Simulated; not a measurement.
# Gate voltage at the highest density: 1T-BiSCl under In2Se2, AA'

A layer charged from two gates alike needs a voltage that grows with the carrier density; the slope is e over the total capacitance.

Set-up. Plane waves with PAW datasets (the program's set soft_2), PBE-D3(BJ); isolated slab, charged sheets 5 Å from the outer atoms behind model barriers, atoms held, Fermi-Dirac smearing of 0.02585 eV. The voltage is that of the gates (their mean) against the layer's Fermi level, from the uncharged case, which has a gap of 0.98 eV.

| run | added electrons (10¹³ per cm²) | gate voltage (V) |
| --- | --- | --- |
| run 1 | −1.00 | −0.88 |
| run 2 | −2.00 | −1.29 |
| run 3 | −4.00 | −2.10 |
| run 4 | −7.00 | −3.30 |
| run 5 | −11.00 | ? |

Q: Estimate the withheld value from the rows shown.

A least-squares line through the 4 rows shown has slope 0.4031 and intercept −0.4817; no row lies more than 0.01 V off it. The capacitance is 1.602/0.4031 = 3.97 µF/cm², against 3.54 µF/cm² for plates 5 Å apart in vacuum on both sides; it is the larger, as where the added charge has its centre outside the outer atoms (not examined here). The intercept is mostly the shift of the Fermi level from inside the gap to the band edge. At −11.00 it gives 0.4031 × (−11.00) + (−0.4817) = −4.92 V, beyond the rows fitted. Rounding and scatter of the rows alone allow about ±0.015 V there.

The run itself gives −4.92 V: a miss of 0.00 V, or 0.0 % of the value. The line holds within the rounding of the rows.

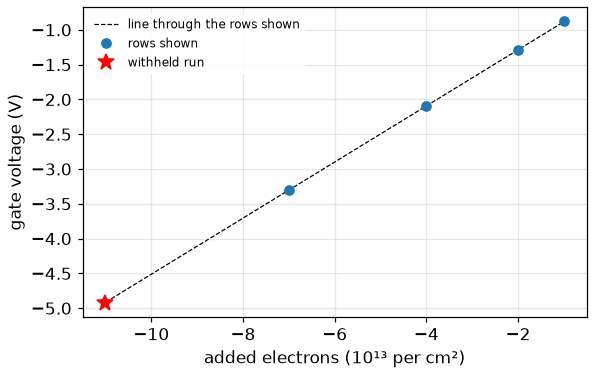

The fit and the withheld run.

**Limits.** The gates are model sheets, not atoms, and low densities sample few k-points. Spin-orbit coupling is left out, which changes the bands of elements this heavy.

Measured cost of this study's runs, whether or not they are used above (PBE-D3(BJ), In2BiSe2SCl, 7 atoms, cutoff 420 eV), all on 4 threads of Arm Neoverse V1, shared host:

| run | charge | k-mesh | wall time |
| --- | --- | --- | --- |
| cell relaxation | 0 | 12×12×1 | 3.4 min |
| SCF, bands and DOS | 0 | 42×42×1 | 6.1 min |
| SCF | +0.014036 | 42×42×1 | 6 min |
| SCF | +0.028072 | 42×42×1 | 6 min |
| SCF | +0.056144 | 42×42×1 | 6 min |
| SCF | +0.098252 | 42×42×1 | 6.2 min |
| SCF | +0.154396 | 42×42×1 | 6.3 min |
| SCF, bands and DOS | -0.028072 | 42×42×1 | 6.7 min |
| SCF, bands and DOS | -0.084216 | 42×42×1 | 6.4 min |
| relaxation of atoms | -0.084216 | 18×18×1 | 3.8 min |
| relaxation of atoms | -0.028072 | 18×18×1 | 2.7 min |
